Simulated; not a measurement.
Geometry relaxation, with input and output: SiH5ClO3

The run: geometry relaxation of SiH5ClO3. Method and program: RKS r2SCAN-D4/def2-SVP.

The input holds or restrains some coordinates. It belongs to a series of runs on one base structure; here: pulled along the bonds that form and break, towards end A.

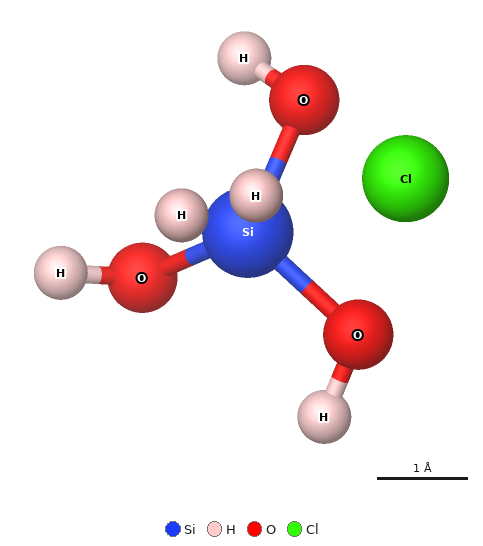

**Figure 1.** The input geometry (ball-and-stick view, seen at a tilt). Bond lengths as drawn: H–O 1.01 Å and O–Si 1.68 Å.

Input file:
```yaml
crystal:
  periodic: [false, false, false]
  atoms:
    - { symbol: Si, position_ang: [0.0, 0.0, 0.0] }
    - { symbol: H, position_ang: [0.0, 0.0, 1.81] }
    - { symbol: O, position_ang: [1.5842, 0.0, -0.5594] }
    - { symbol: H, position_ang: [1.9006, -0.9521, -0.6761] }
    - { symbol: O, position_ang: [-0.7913, 1.3709, -0.5594] }
    - { symbol: H, position_ang: [-1.7491, 1.1401, -0.7818] }
    - { symbol: O, position_ang: [-0.7913, -1.3709, -0.5594] }
    - { symbol: H, position_ang: [-1.2459, -1.8365, 0.2129] }
    - { symbol: Cl, position_ang: [1.2744, 1.9219, 0.7662] }
    - { symbol: H, position_ang: [0.5273, 0.7952, 1.8716] }
basis:
  gaussian: { orbitals: def2-SVP }
hamiltonian:
  xc: r2scan
  dispersion: d4
relax:
  f_tol: 0.15
  max_steps: 25
  restrain:
    - { distance: [0, 8], at: 3.33, k: 30.0 }
    - { distance: [9, 1], at: 1.86, k: 30.0 }
    - { distance: [0, 1], at: 1.46, k: 30.0 }
    - { distance: [9, 8], at: 1.37, k: 30.0 }
```

Machine: 4 threads of Arm Neoverse V2, 24 GiB of memory available, shared host.

Command:
```bash
dft run input.yaml --threads 4 --pin off --max-ram 5120MiB --backend cpu --events-out ev --progress --plain --runs-dir out
```

What the program printed:
```
The last accepted step is kept in [file] (removed where the run ends without a failure and the disk answers)
Engine: dft, aarch64-unknown-linux-gnu
Functional definition: r2SCAN
  parameter k0 = 0.174
  parameter k1 = 0.065
  parameter a1 = 4.9479
  exchange = r2scan_x(k0 = k0, k1 = k1, a1 = a1)
  correlation = r2scan_c
1110 factors; their error is unknown
mean field evaluation 1: about -26595.6441 eV, gradient 8.2e1 eV
mean field evaluation 2: about -26549.9664 eV, gradient 1.7e2 eV
mean field evaluation 4: about -26607.2030 eV, gradient 1.5e1 eV
mean field evaluation 8: about -26607.6067 eV, gradient 1.6e-1 eV
mean field evaluation 16: about -26607.5479 eV, gradient 8.1e-4 eV
mean field -26607.54789931 eV, -977.8093500558 hartree, gradient 5.6e-5 eV, S^2 0.000000; 0 other end points of the search recorded, 0 dependent functions left out
the calculation of the forces begins
reference -26607.54790802 eV, -977.8093503761 hartree; 30, 30 occupied and 73, 73 virtual orbitals, 1110 factors
relax step   1: F+E_penalty+E_count = -26607.60451550 eV  Δ(F+E_penalty+E_count) = +0.000e0 eV  max|allowed force component| = 4.528e0 eV/Å  E_restraint = 28.36636081 eV  max|allowed force component, restraints' pulls added| = 3.088e1 eV/Å  Δτ_max = 0.0000 Å  (30 SCF iters, accepted)
  distance Si 0 - Cl 8 = 2.4300 Å
  distance H 9 - H 1 = 0.9561 Å
  distance Si 0 - H 1 = 1.8100 Å
  distance H 9 - Cl 8 = 1.7463 Å
these checks for a lower state are left out or cut short: starts, cluster_reference, orbital_swaps, neighbouring_geometries, increment
1110 factors; their error is unknown
mean field -26608.55212076 eV, -977.8462545135 hartree, gradient 8.4e-6 eV, S^2 0.000000; 0 other end points of the search recorded, 0 dependent functions left out
the calculation of the forces begins
reference -26608.55212947 eV, -977.8462548338 hartree; 30, 30 occupied and 73, 73 virtual orbitals, 1110 factors
relax step   2: F+E_penalty+E_count = -26608.60689734 eV  Δ(F+E_penalty+E_count) = -1.002e0 eV  max|allowed force component| = 3.218e0 eV/Å  E_restraint = 13.12324467 eV  max|allowed force component, restraints' pulls added| = 2.071e1 eV/Å  Δτ_max = 0.1949 Å  (36 SCF iters, accepted)
  distance Si 0 - Cl 8 = 2.6720 Å
  distance H 9 - H 1 = 1.2924 Å
  distance Si 0 - H 1 = 1.7157 Å
  distance H 9 - Cl 8 = 1.6031 Å
these checks for a lower state are left out or cut short: starts, cluster_reference, orbital_swaps, neighbouring_geometries, increment
1110 factors; their error is unknown
mean field evaluation 32: about -26609.2665 eV, gradient 1.7e-5 eV
mean field -26609.26647648 eV, -977.8725066022 hartree, gradient 1.2e-5 eV, S^2 0.000000; 0 other end points of the search recorded, 0 dependent functions left out
the calculation of the forces begins
reference -26609.26648523 eV, -977.8725069234 hartree; 30, 30 occupied and 73, 73 virtual orbitals, 1110 factors
relax step   3: F+E_penalty+E_count = -26609.32021940 eV  Δ(F+E_penalty+E_count) = -7.133e-1 eV  max|allowed force component| = 5.170e0 eV/Å  E_restraint = 4.14151726 eV  max|allowed force component, restraints' pulls added| = 1.048e1 eV/Å  Δτ_max = 0.1916 Å  (36 SCF iters, accepted)
  distance Si 0 - Cl 8 = 2.9082 Å
  distance H 9 - H 1 = 1.5981 Å
  distance Si 0 - H 1 = 1.6084 Å
  distance H 9 - Cl 8 = 1.4569 Å
these checks for a lower state are left out or cut short: starts, cluster_reference, orbital_swaps, neighbouring_geometries, increment
1110 factors; their error is unknown
mean field -26609.88170807 eV, -977.8951159459 hartree, gradient 2.1e-5 eV, S^2 0.000000; 0 other end points of the search recorded, 0 dependent functions left out
the calculation of the forces begins
reference -26609.88171679 eV, -977.8951162666 hartree; 30, 30 occupied and 73, 73 virtual orbitals, 1110 factors
relax step   4: F+E_penalty+E_count = -26609.93466489 eV  Δ(F+E_penalty+E_count) = -6.144e-1 eV  max|allowed force component| = 5.028e0 eV/Å  E_restraint = 0.57353837 eV  max|allowed force component, restraints' pulls added| = 3.538e0 eV/Å  Δτ_max = 0.1949 Å  (29 SCF iters, accepted)
  distance Si 0 - Cl 8 = 3.1464 Å
  distance H 9 - H 1 = 1.8139 Å
  distance Si 0 - H 1 = 1.5091 Å
  distance H 9 - Cl 8 = 1.3676 Å
these checks for a lower state are left out or cut short: starts, cluster_reference, orbital_swaps, neighbouring_geometries, increment
1110 factors; their error is unknown
mean field -26610.35010182 eV, -977.9123290988 hartree, gradient 1.8e-5 eV, S^2 0.000000; 0 other end points of the search recorded, 0 dependent functions left out
the calculation of the forces begins
reference -26610.35011052 eV, -977.9123294185 hartree; 30, 30 occupied and 73, 73 virtual orbitals, 1110 factors
relax step   5: F+E_penalty+E_count = -26610.40268622 eV  Δ(F+E_penalty+E_count) = -4.680e-1 eV  max|allowed force component| = 2.241e0 eV/Å  E_restraint = 0.01898353 eV  max|allowed force component, restraints' pulls added| = 1.826e0 eV/Å  Δτ_max = 0.1945 Å  (30 SCF iters, accepted)
  distance Si 0 - Cl 8 = 3.3127 Å
  distance H 9 - H 1 = 1.8663 Å
  distance Si 0 - H 1 = 1.4802 Å
  distance H 9 - Cl 8 = 1.3473 Å
these checks for a lower state are left out or cut short: starts, cluster_reference, orbital_swaps, neighbouring_geometries, increment
1110 factors; their error is unknown
mean field -26610.53018389 eV, -977.9189469926 hartree, gradient 9.2e-6 eV, S^2 0.000000; 0 other end points of the search recorded, 0 dependent functions left out
the calculation of the forces begins
reference -26610.53019266 eV, -977.9189473151 hartree; 30, 30 occupied and 73, 73 virtual orbitals, 1110 factors
relax step   6: F+E_penalty+E_count = -26610.58256655 eV  Δ(F+E_penalty+E_count) = -1.799e-1 eV  max|allowed force component| = 8.486e-1 eV/Å  E_restraint = 0.02744923 eV  max|allowed force component, restraints' pulls added| = 1.310e-1 eV/Å  Δτ_max = 0.2000 Å  (29 SCF iters, accepted)
  distance Si 0 - Cl 8 = 3.3360 Å
  distance H 9 - H 1 = 1.8618 Å
  distance Si 0 - H 1 = 1.4736 Å
  distance H 9 - Cl 8 = 1.3299 Å
1110 factors; their error is unknown
mean field evaluation 64: about -26610.5877 eV, gradient 2.8e-1 eV
```

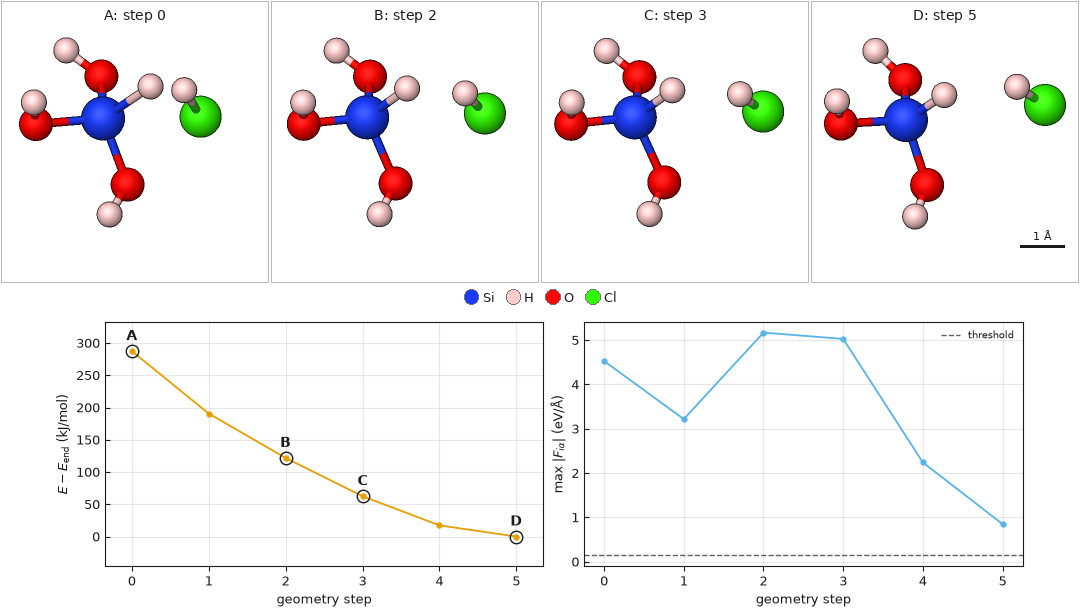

**Figure 2.** Frames of the restrained relaxation (ball-and-stick view, seen at a tilt) above the curves, on which the letters mark them (the first geometry is step 0 here and step 1 in the log).

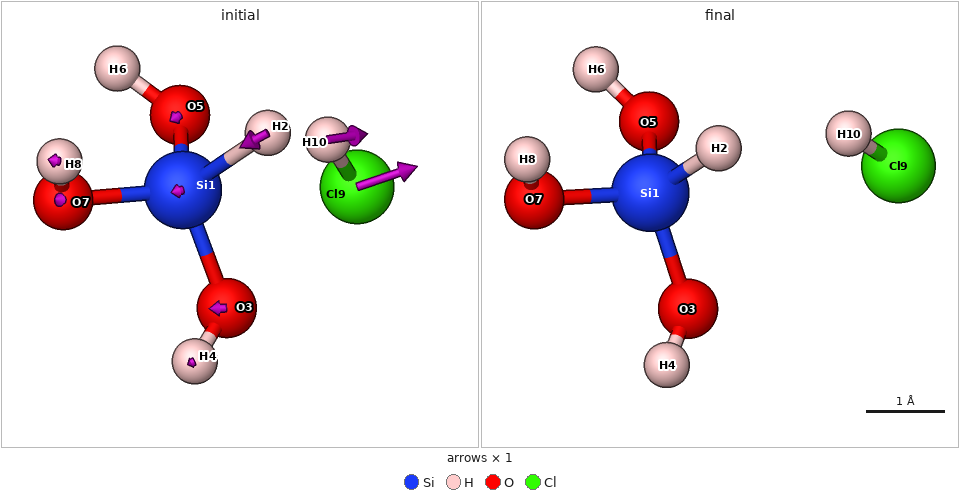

**Figure 3.** Before (left) and after (right) the restrained relaxation, at one scale (ball-and-stick view, seen at a tilt). The pink arrows give the displacements, at true length. The energy falls by 287.3 kJ/mol in 5 geometry steps. The largest force component goes from 4.5 to 0.85 eV/Å. Cl9 moves most after the best rigid fit: 0.85 Å. By element the largest moves are Cl 0.85 Å, H 0.65 Å, O 0.24 Å, Si 0.18 Å. Among the contacts that change: Cl9–H10 1.746 → 1.330 Å, Si1–H2 1.810 → 1.474 Å, O3–H4 1.010 → 0.963 Å, Si1–O3 1.680 → 1.642 Å. New bonds form: Cl9–H10 (1.75 → 1.33 Å). Among the angles that change: Si1–O3–H4 109.5° → 116.3°, Si1–O5–H6 109.5° → 115.7°, Si1–O7–H8 109.5° → 114.6°. (Atoms are counted from 1 in the order of the input.)

```
mean field -26610.53018389 eV, -977.9189469926 hartree, gradient 9.1e-6 eV, S^2 0.000000; 1 other end points of the search recorded, 0 dependent functions left out
the calculation of the forces begins
reference -26610.53019266 eV, -977.9189473151 hartree; 30, 30 occupied and 73, 73 virtual orbitals, 1110 factors
Total energy: -26610.58257533 eV, -977.9208723426 hartree
Atom 0 at    -0.068316    -0.155074    -0.063624 Å, force     0.016379    -0.139778    -0.504991 eV/Å
Atom 1 at    -0.042077    -0.174155     1.409649 Å, force    -0.022162     0.031560     0.454257 eV/Å
Atom 2 at     1.446180    -0.170573    -0.698205 Å, force    -0.007748    -0.028761    -0.062383 eV/Å
Atom 3 at     1.869836    -1.033026    -0.768930 Å, force    -0.022862     0.000373    -0.000091 eV/Å
Atom 4 at    -0.806035     1.200542    -0.634829 Å, force    -0.092291    -0.015138     0.029466 eV/Å
Atom 5 at    -1.753581     1.123925    -0.797929 Å, force     0.068193    -0.008034    -0.031452 eV/Å
Atom 6 at    -0.880138    -1.536029    -0.506511 Å, force    -0.031915     0.022418    -0.041229 eV/Å
Atom 7 at    -1.366991    -1.960556     0.207178 Å, force    -0.047071    -0.099065     0.012676 eV/Å
Atom 8 at     1.521726     2.373250     1.422362 Å, force    -0.495423    -0.612167     0.612811 eV/Å
Atom 9 at     0.788296     1.400296     1.955439 Å, force     0.634899     0.848593    -0.469063 eV/Å
Dipole moment:    -0.487799    -0.653324     0.318896 e Å
```

Trajectory as extended XYZ (Å, eV, eV/Å), 6 frames, from step=1 to step=6:
```
10
Properties=species:S:1:pos:R:3:forces:R:3 step=1 energy=-26607.60451
Si    0.0000    0.0000    0.0000    1.4862   2.4256  -0.6696
H     0.0000    0.0000    1.8100   -0.5467  -0.8722  -0.7713
O     1.5842    0.0000   -0.5594   -0.1185  -4.5284  -0.6991
H     1.9006   -0.9521   -0.6761   -0.4031   1.3378  -0.3156
O    -0.7913    1.3709   -0.5594   -2.9588  -1.8726  -0.2903
H    -1.7491    1.1401   -0.7818    1.4727   0.4134   0.0331
O    -0.7913   -1.3709   -0.5594   -0.6422  -0.4880   2.4441
H    -1.2459   -1.8365    0.2129    0.6934   0.5978  -1.5852
Cl    1.2744    1.9219    0.7662    0.3281   1.9387   3.2360
H     0.5273    0.7952    1.8716    0.6889   1.0479  -1.3821
10
Properties=species:S:1:pos:R:3:forces:R:3 step=2 energy=-26608.60690
Si   -0.0474   -0.0714    0.0086    1.9980   2.9984   0.0343
H    -0.0791   -0.1197    1.7234   -0.0891  -0.1570  -1.5569
O     1.5634   -0.0296   -0.5542   -1.1504  -2.4922  -0.0016
H     1.9000   -0.9510   -0.6807   -0.3141   0.7541  -0.1217
O    -0.8041    1.3433   -0.5529   -1.2623  -1.8346   0.1657
H    -1.7457    1.1417   -0.7843    0.9032   0.2095   0.0627
O    -0.8071   -1.3951   -0.5557   -0.9570  -1.2628   1.0550
H    -1.2465   -1.8391    0.2067    0.2003   0.0224  -0.9064
Cl    1.3430    2.0357    0.8839   -0.5356  -0.0815   3.2183
H     0.6325    0.9539    1.8298    1.2069   1.8437  -1.9493
10
Properties=species:S:1:pos:R:3:forces:R:3 step=3 energy=-26609.32022
Si   -0.1018   -0.1553    0.0144    3.3797   5.1697   0.2672
H    -0.1398   -0.2115    1.6214   -0.1006  -0.1527  -1.3085
O     1.5359   -0.0476   -0.5474   -1.8950  -1.5008   0.4087
H     1.8969   -0.9440   -0.6802   -0.1142   0.2879  -0.0785
O    -0.8060    1.3150   -0.5457   -0.3147  -2.0460   0.4902
H    -1.7380    1.1439   -0.7829    0.3802   0.1458  -0.0111
O    -0.8275   -1.4271   -0.5589   -1.5697  -2.5571  -0.4914
H    -1.2502   -1.8469    0.2007   -0.3429  -0.6228  -0.2367
Cl    1.4028    2.1297    1.0004   -0.8353  -0.8769   2.5902
H     0.7366    1.1125    1.8029    1.4126   2.1528  -1.6302
10
Properties=species:S:1:pos:R:3:forces:R:3 step=4 energy=-26609.93467
Si   -0.1333   -0.2062   -0.0003    3.2996   5.0283  -0.4642
H    -0.1678   -0.2541    1.5076   -0.1158  -0.1776  -0.1673
O     1.4970   -0.0685   -0.5430   -1.8129  -0.9767   0.4457
H     1.8899   -0.9439   -0.6785    0.0070   0.0946  -0.0491
O    -0.8058    1.2771   -0.5384    0.0105  -1.8108   0.4768
H    -1.7342    1.1411   -0.7820    0.0921   0.1360  -0.0539
O    -0.8620   -1.4823   -0.5717   -1.3214  -2.2051  -0.7813
H    -1.2707   -1.8808    0.1992   -0.5137  -0.8118   0.0267
Cl    1.4760    2.2460    1.1386   -0.6504  -0.8062   1.4685
H     0.8199    1.2403    1.7932    1.0049   1.5294  -0.9020
10
Properties=species:S:1:pos:R:3:forces:R:3 step=5 energy=-26610.40269
Si   -0.1209   -0.1929   -0.0399    1.4720   2.2413  -0.6866
H    -0.1499   -0.2318    1.4396   -0.0670  -0.1340   0.3626
O     1.4664   -0.1024   -0.5733   -0.9175  -0.5042   0.1526
H     1.8735   -0.9717   -0.6817    0.0584   0.0461  -0.0429
O    -0.8144    1.2435   -0.5560   -0.0141  -0.9688   0.1640
H    -1.7454    1.1235   -0.7855    0.0178   0.1237  -0.0652
O    -0.8910   -1.5236   -0.5754   -0.5390  -0.7578   0.0773
H    -1.2959   -1.9254    0.2062   -0.1958  -0.3988  -0.2552
Cl    1.5300    2.3509    1.2932   -0.6213  -0.9016   0.8545
H     0.8566    1.2986    1.7974    0.8066   1.2542  -0.5611
10
Properties=species:S:1:pos:R:3:forces:R:3 step=6 energy=-26610.58257
Si   -0.0683   -0.1551   -0.0636    0.0164  -0.1398  -0.5050
H    -0.0421   -0.1742    1.4096   -0.0222   0.0316   0.4543
O     1.4462   -0.1706   -0.6982   -0.0077  -0.0288  -0.0624
H     1.8698   -1.0330   -0.7689   -0.0229   0.0004  -0.0001
O    -0.8060    1.2005   -0.6348   -0.0923  -0.0151   0.0295
H    -1.7536    1.1239   -0.7979    0.0682  -0.0080  -0.0315
O    -0.8801   -1.5360   -0.5065   -0.0319   0.0224  -0.0412
H    -1.3670   -1.9606    0.2072   -0.0471  -0.0991   0.0127
Cl    1.5217    2.3733    1.4224   -0.4954  -0.6122   0.6128
H     0.7883    1.4003    1.9554    0.6349   0.8486  -0.4691
```

Summary:

| quantity | value |
| --- | --- |
| outcome | converged under the restraints of the input |
| total energy | −26610.5826 eV |
| mean-field energy | −26610.5302 eV |
| largest force (length of the vector) at the end, held atoms and coordinates included | 1.159 eV/Å |
| wall time | 16 s (CPU time 60 s) |
| peak memory | 0.17 GiB |
